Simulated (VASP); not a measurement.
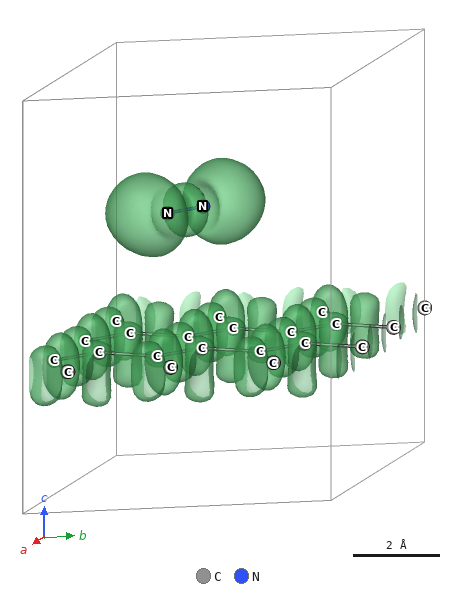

The picture shows: C9N (slab). Isosurface of the electron localisation function at 0.75 (green), seen slightly off an axis. Only the valence region is drawn (cores and ρ < 0.01 e/Å³ removed). Sticks mark near contacts.

Not relaxed (largest force 1.7 eV/Å).

Method: Kohn-Sham DFT of a periodic cell, PBE, VASP PAW PBE potentials, recommended in VASP 6.6.1.

Core electrons are frozen (PAW), and the valence fields are smoothed inside the atomic spheres.

**Where are the electrons localised?**

At this value the surface marks out 27 regions between bonded C–C atoms (shared pairs), one region between bonded N–N atoms (shared pairs) and two lobes on N, pointing away from the bonds (lone pairs), counted in one cell of 20 atoms. Counts are for one cell; the picture repeats the cell along the surface. Along the contacts the grid gives the following. N–N (1.10 Å): the ELF peaks at about 0.85 between the atoms (inside overlapping PAW spheres, so only a guide); a multiple bond. C–C (1.42 Å): the ELF peaks at about 0.95 between the atoms; localised, covalent bonding.

Timing: the PBE single point behind this (20 atoms in its input) took 4.9 min of wall time on one MPI rank of Intel Xeon Platinum 8488C (Sapphire Rapids). Launch command: `mpirun -np 1 vasp_std > vasp.out`. The host was shared with other jobs, which can slow a run.
